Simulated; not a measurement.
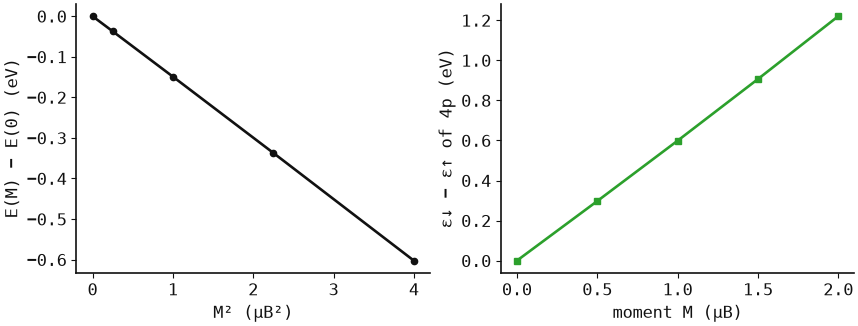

For Ge in [Ar] 3d10 4s2 4p2, the spin moment of the 4p shell is fixed at a series of values. Computed with the in-house radial solver: scalar-relativistic Kohn-Sham, LDA (Slater exchange, Perdew-Wang correlation), spin-polarised, spherical densities, point nucleus. The plot shows the energy and the exchange splitting.

What is the spin-polarisation energy, and which exchange integral follows?

Answer. The energy falls with the moment, to −0.603 eV at M = 2 μB, the largest moment run, in line with Hund's first rule (at fractional spins the functional's fractional-spin error adds to the fall). A fit E = −I M²/4 gives an exchange integral I of about 0.60 eV, and the exchange splitting grows nearly in proportion to M, to 1.22 eV (0.61 eV per μB).

Run times: 5 timed runs behind this took 0.14 to 0.15 s of wall time each (median 0.14 s), on one thread (processor not recorded).
